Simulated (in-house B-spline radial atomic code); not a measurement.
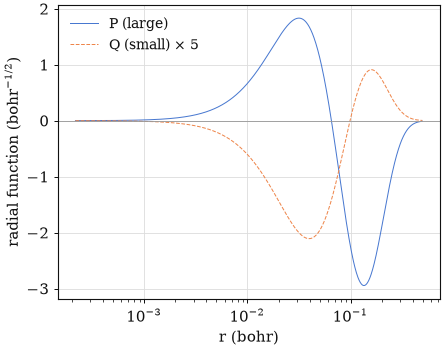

The neptunium ion Np⁷⁸⁺; electrons: [Ne] 3s2 3p3 (open shells shared over both j by 2j + 1). The calculation used an in-house B-spline radial code at this level: Dirac-Hartree-Fock, average of configuration, Fermi nucleus, basis-set limit.

The plot shows the large and small radial components of one occupied spinor.

Which spinor (n, l, j) is it?

Answer. It is 3p3/2. The spinor has κ = −2: the large component has l = 1 and 1 radial node (r = 0.0651 bohr), the small one has l = 2. The small component carries 1.1 % of the norm; ⟨r⟩ = 0.141 bohr and the eigenvalue is −10.49 keV. The nodes of P give n − l − 1 and its extent picks the shell; Q has as many nodes as P for κ < 0 and one more for κ > 0.

Timing: a run of the calculation behind this took 0.46 s on one thread (processor not recorded).
